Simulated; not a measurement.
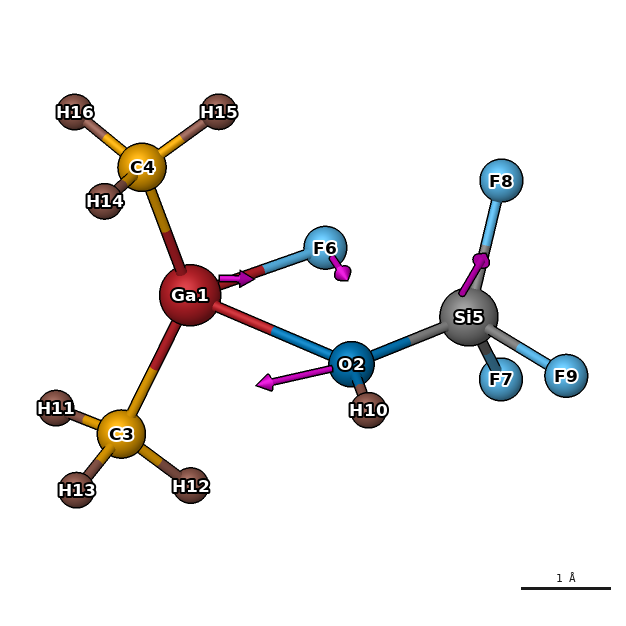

Arrows show the forces on the atoms, 0.7 Å of arrow for 1 eV/Å; forces under a tenth of the largest aren't drawn. Level of theory: PBE0-D4/def2-SVP.

Q: Which bond do the forces act along most?

A: O2–Si5, now 1.650 Å: the forces push its atoms apart, so a first step downhill lengthens it.

Run time: the PBE0-D4/def2-SVP run behind this (16 atoms in its input) needed 2.5 min of wall time on one NVIDIA H100 GPU, with 4 threads of AMD EPYC 7R13. The host and GPU were shared, so the time is rough. The program was a development build.
